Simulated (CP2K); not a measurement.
**SiH3 (SMILES [SiH3]): UB3LYP/6-31G(d) (spherical functions)**

What is the energy change on altering one bond length of SiH3 at UB3LYP/6-31G* (spherical functions)? 

Program for the calculation: CP2K 2026.2.

1 further run of the same task is left out (it didn't finish).

## Step 1: The molecule

SiH3: 4 atoms, total charge 0, spin state doublet. SMILES: `[SiH3]`. Geometry: relaxed at PBE0-D4/def2-TZVP.

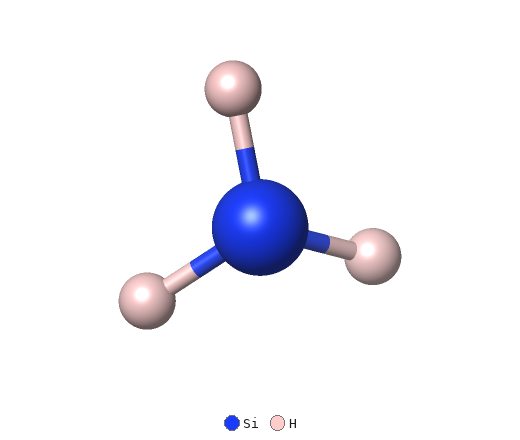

Viewed from a chosen angle; silicon blue, hydrogen pink.

## Step 2: A single-point energy at UB3LYP/6-31G(d) (spherical functions)

molecule.xyz

```xyz
4

Si     0.293780    -0.026900    -0.164030
H      0.559150     0.665300     1.123900
H     -0.224040    -1.401650     0.060130
H     -0.628890     0.763250    -1.019990
```

job.inp

```
&GLOBAL
  PROJECT job
  RUN_TYPE ENERGY
  PRINT_LEVEL MEDIUM
&END GLOBAL

&FORCE_EVAL
  METHOD QUICKSTEP
  &DFT
    BASIS_SET_FILE_NAME ./6_31gs.basis
    POTENTIAL_FILE_NAME POTENTIAL
    MULTIPLICITY 2
    UNRESTRICTED_KOHN_SHAM T
    &QS
      METHOD GAPW
      EPS_DEFAULT 1.0E-10
    &END QS
    &MGRID
      CUTOFF 280
      REL_CUTOFF 50
      NGRIDS 4
    &END MGRID
    &POISSON
      PERIODIC NONE
      POISSON_SOLVER MULTIPOLE
    &END POISSON
    &SCF
      SCF_GUESS ATOMIC
      EPS_SCF 1.0E-06
      MAX_SCF 40
      &OT
        MINIMIZER DIIS
        PRECONDITIONER FULL_ALL
      &END OT
      &OUTER_SCF
        EPS_SCF 1.0E-06
        MAX_SCF 10
      &END OUTER_SCF
    &END SCF
    &XC
      &XC_FUNCTIONAL
        &HYB_GGA_XC_B3LYP
        &END HYB_GGA_XC_B3LYP
      &END XC_FUNCTIONAL
      &HF
        FRACTION 0.2
        &SCREENING
          EPS_SCHWARZ 1.0E-10
        &END SCREENING
        &MEMORY
          MAX_MEMORY 1050
        &END MEMORY
      &END HF
    &END XC
    &PRINT
      &MOMENTS
        PERIODIC F
        REFERENCE COM
        MAX_MOMENT 1
      &END MOMENTS
      &MO_CUBES
        NLUMO 5
        NHOMO -1
        WRITE_CUBE F
      &END MO_CUBES
      &LOWDIN ON
      &END LOWDIN
      &HIRSHFELD OFF
      &END HIRSHFELD
      &MO_MOLDEN ON
        NDIGITS 8
        NLUMO 5
      &END MO_MOLDEN
    &END PRINT
  &END DFT
  &SUBSYS
    &CELL
      ABC 8.2 9.2 9.1
      PERIODIC NONE
    &END CELL
    &TOPOLOGY
      COORD_FILE_NAME molecule.xyz
      COORD_FILE_FORMAT XYZ
      &CENTER_COORDINATES
      &END CENTER_COORDINATES
    &END TOPOLOGY
    &KIND Si
      BASIS_SET 6-31Gs
      POTENTIAL ALL
      LEBEDEV_GRID 194
      RADIAL_GRID 100
    &END KIND
    &KIND H
      BASIS_SET 6-31Gs
      POTENTIAL ALL
      LEBEDEV_GRID 194
      RADIAL_GRID 100
    &END KIND
  &END SUBSYS
&END FORCE_EVAL
```

Command:

```console
$ OMP_NUM_THREADS=1 cp2k.psmp -i job.inp -o job.out
```

Output, cut to the lines that bear on the results:

```text
CP2K| version string:                                       CP2K version 2026.2
[...]
 GLOBAL| Method name                                                        CP2K
[...]
 GLOBAL| Run type                                                         ENERGY
[...]
 DFT| Spin unrestricted (spin-polarized) Kohn-Sham calculation               UKS
 DFT| Multiplicity                                                             2
[...]
 DFT| Charge                                                                   0
[...]
 FUNCTIONAL| HYB_GGA_XC_B3LYP:
[...]
 QS| Method:                                                                GAPW
[...]
 QS| Density cutoff [a.u.]:                                                140.0
[...]
 QS| Relative density cutoff [a.u.]:                                        25.0
[...]
                             - Atoms:                                          4
[...]
                             - Spherical basis functions:                     24
[...]
 Number of electrons:                                                          9
[...]
     1 OT DIIS     0.15E+00    1.8     0.23213854      -285.6227316589 -2.86E+02
[...]
     5 OT DIIS     0.15E+00    1.3     0.00000029      -291.2304627975 -9.31E-11
  *** SCF run converged in     5 steps ***
[...]
  Overlap energy of the core charge distribution:               0.00000009330272
  Self energy of the core charge distribution:               -129.89182912133572
  Core Hamiltonian energy:                                   -160.43918189438264
  Hartree energy:                                              35.97428060370374
  Exchange-correlation energy:                                 -5.48050696584166
  Hartree-Fock Exchange energy:                                -4.27464965670309
[...]
                     Mulliken Population Analysis
 #  Atom  Element  Kind  Atomic population (alpha,beta) Net charge  Spin moment
       1     Si       1         7.428035     6.438264     0.133702     0.989771
       2     H        2         0.524234     0.520805    -0.045039     0.003429
       3     H        2         0.523958     0.520549    -0.044507     0.003409
       4     H        2         0.523773     0.520383    -0.044156     0.003391
 # Total charge and spin        9.000000     8.000000     0.000000     1.000000
[...]
  Dipole moment [Debye]
    X=  0.4099622E-02 Y= -0.1139363E-02 Z= -0.8459990E-02  Total=      0.0094698
[...]
 HOMO - LUMO gap [eV] :    6.799049
 ENERGY| Total FORCE_EVAL ( QS ) energy [hartree]           -291.230462797539360
[...]
```

Run time: 63 s. Hardware: 1 thread of Arm Neoverse V2, shared host; peak memory 0.55 GiB.

## Step 3: The distorted shape, same level

run.inp

```
&global
 project_name run
 run_type ENERGY
 print_level MEDIUM
&end global

&force_eval
 method Quickstep
 &dft
  basis_set_file_name ./6_31gs.basis
  potential_file_name POTENTIAL
  multiplicity 2
  spin_polarized T
  # Quickstep
  &qs
   method GAPW
   eps_default 1.0E-10
  &end qs
  &mgrid
   cutoff 280
   rel_cutoff 50
   ngrids 4
  &end mgrid
  &poisson
   periodic NONE
   poisson_solver MULTIPOLE
  &end poisson
  &scf
   scf_guess ATOMIC
   eps_scf 1.0E-06
   max_scf 40
   &ot
    minimizer CG
    preconditioner FULL_SINGLE_INVERSE
    linesearch 3PNT
   &end ot
   &outer_scf
    eps_scf 1.0E-06
    max_scf 10
   &end outer_scf
  &end scf
  # exchange and correlation
  &xc
   &xc_functional
    &hyb_gga_xc_b3lyp
    &end hyb_gga_xc_b3lyp
   &end xc_functional
   # exact exchange
   &hf
    fraction 0.2
    &screening
     eps_schwarz 1.0E-10
    &end screening
    &memory
     max_memory 1050
    &end memory
   &end hf
  &end xc
  &print
   &moments
    periodic F
    reference COM
    max_moment 1
   &end moments
   &mo_cubes
    nlumo 5
    nhomo -1
    write_cube F
   &end mo_cubes
   &lowdin ON
   &end lowdin
   &hirshfeld OFF
   &end hirshfeld
  &end print
 &end dft
 # atoms, cell and kinds
 &subsys
  # box in angstrom
  &cell
   abc 8.2 9.6 9.1
   periodic NONE
  &end cell
  &coord
   UNIT bohr
   Si     0.8487554     0.7286141    -0.4370653
   H      1.3502320     2.0366826     1.9967697
   H     -0.4233742    -2.6487346     0.1136292
   H     -0.8948382     2.2217812    -2.0545953
  &end coord
  &topology
   &center_coordinates
   &end center_coordinates
  &end topology
  &kind Si
   basis_set 6-31Gs
   potential ALL
   lebedev_grid 194
   radial_grid 100
  &end kind
  &kind H
   basis_set 6-31Gs
   potential ALL
   lebedev_grid 194
   radial_grid 100
  &end kind
 &end subsys
&end force_eval
```

Command:

```console
$ OMP_NUM_THREADS=1 cp2k.psmp -i run.inp > run.out 2>&1
```

Output, cut to the lines that bear on the results:

```text
CP2K| version string:                                       CP2K version 2026.2
[...]
 GLOBAL| Method name                                                        CP2K
[...]
 GLOBAL| Run type                                                         ENERGY
[...]
 DFT| Spin unrestricted (spin-polarized) Kohn-Sham calculation               UKS
 DFT| Multiplicity                                                             2
[...]
 DFT| Charge                                                                   0
[...]
 FUNCTIONAL| HYB_GGA_XC_B3LYP:
[...]
 QS| Method:                                                                GAPW
[...]
 QS| Density cutoff [a.u.]:                                                140.0
[...]
 QS| Relative density cutoff [a.u.]:                                        25.0
[...]
                             - Atoms:                                          4
[...]
                             - Spherical basis functions:                     24
[...]
 Number of electrons:                                                          9
[...]
     1 OT CG       0.64E-01    1.8     1.11499089      -283.5588146641 -2.84E+02
[...]
    32 OT CG       0.48E-02    1.4     0.00000092      -291.1951140092 -1.99E-12
  *** SCF run converged in    32 steps ***
[...]
  Overlap energy of the core charge distribution:               0.00000006220157
  Self energy of the core charge distribution:               -129.89182912133572
  Core Hamiltonian energy:                                   -160.59246923831347
  Hartree energy:                                              36.12958653995925
  Exchange-correlation energy:                                 -5.42391747475416
  Hartree-Fock Exchange energy:                                -4.25614794617313
[...]
                     Mulliken Population Analysis
 #  Atom  Element  Kind  Atomic population (alpha,beta) Net charge  Spin moment
       1     Si       1         7.381419     6.457877     0.160704     0.923542
       2     H        2         0.527394     0.512419    -0.039813     0.014975
       3     H        2         0.564192     0.517680    -0.081872     0.046512
       4     H        2         0.526995     0.512024    -0.039019     0.014971
 # Total charge and spin        9.000000     8.000000     0.000000     1.000000
[...]
 HOMO - LUMO gap [eV] :    5.398872
 ENERGY| Total FORCE_EVAL ( QS ) energy [hartree]           -291.195114009184465
[...]
```

Wall time 7.8 min (1 thread of Arm Neoverse V2, shared host); peak memory 0.56 GiB.

## Step 4: Summary of results

Level: UB3LYP/6-31G* (spherical functions).

| quantity | value |
| --- | --- |
| first shape: total energy | -291.23046 Eh |
| first shape: dipole moment | 0.01 D |
| first shape: HOMO energy (highest over α and β) | -6.00 eV |
| first shape: LUMO energy (lowest over α and β) | -2.82 eV |
| first shape: ⟨S²⟩ | 0.751 |
| distorted shape: total energy | -291.19511 Eh |
| distorted shape: dipole moment | 0.76 D |
| distorted shape: HOMO energy (highest over α and β) | -6.18 eV |
| distorted shape: LUMO energy (lowest over α and β) | -3.09 eV |
| distorted shape: ⟨S²⟩ | 0.751 |
| energy change with the Si1–H3 bond stretched from 1.486 to 1.932 Å | 0.962 eV |

In words: With the Si1–H3 bond stretched from 1.486 to 1.932 Å the energy rises by 0.96 eV (92.8 kJ/mol). The first shape isn't relaxed at this level, so the change isn't measured from a minimum.
